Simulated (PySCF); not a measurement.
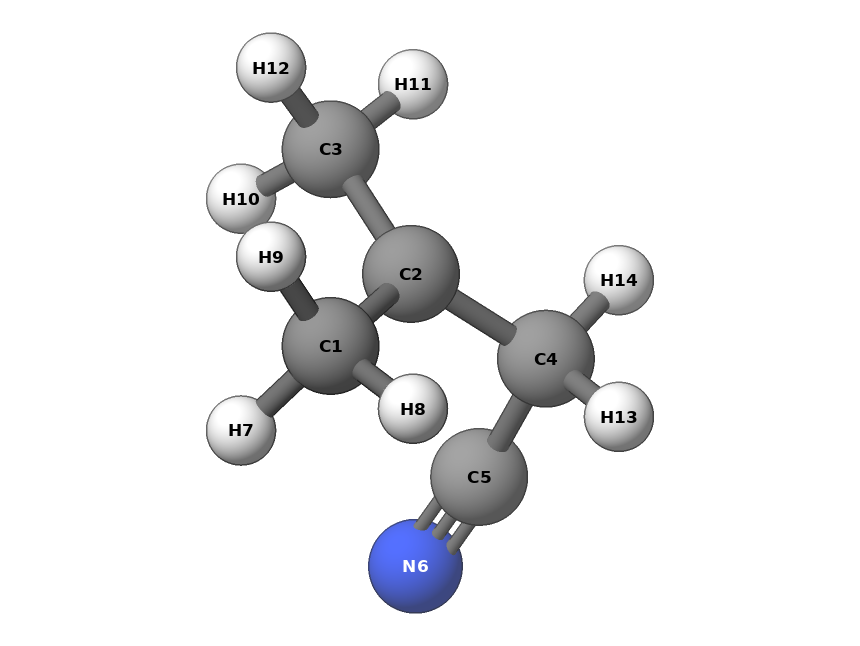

Charge 0, doublet. The computed structure is the end point of a GFN2-xTB optimisation. No frequency run is at hand to confirm it as a minimum. Properties computed with UKS B3LYP, pcH-1 on C H N, non-relativistic (PySCF 2.14.0).

Give the isotropic hyperfine couplings (Fermi-contact term alone) of C1, C2, C3, C4, C5, N6, H7, H8, H9, H10, H11, H12, H13, H14.

| atom | isotope | a_iso (MHz) |
| --- | --- | --- |
| C1 | 13C | −30.3 |
| C2 | 13C | 120.5 |
| C3 | 13C | −30.3 |
| C4 | 13C | −24.0 |
| C5 | 13C | 89.7 |
| N6 | 14N | 1.5 |
| H7 | 1H | 139.3 |
| H8 | 1H | 26.6 |
| H9 | 1H | 39.3 |
| H10 | 1H | 139.3 |
| H11 | 1H | 26.6 |
| H12 | 1H | 39.3 |
| H13 | 1H | 30.5 |
| H14 | 1H | 30.3 |

Timing: the PySCF run behind this (14 atoms in its input) took 40 s (wall time) on one thread (processor not recorded).
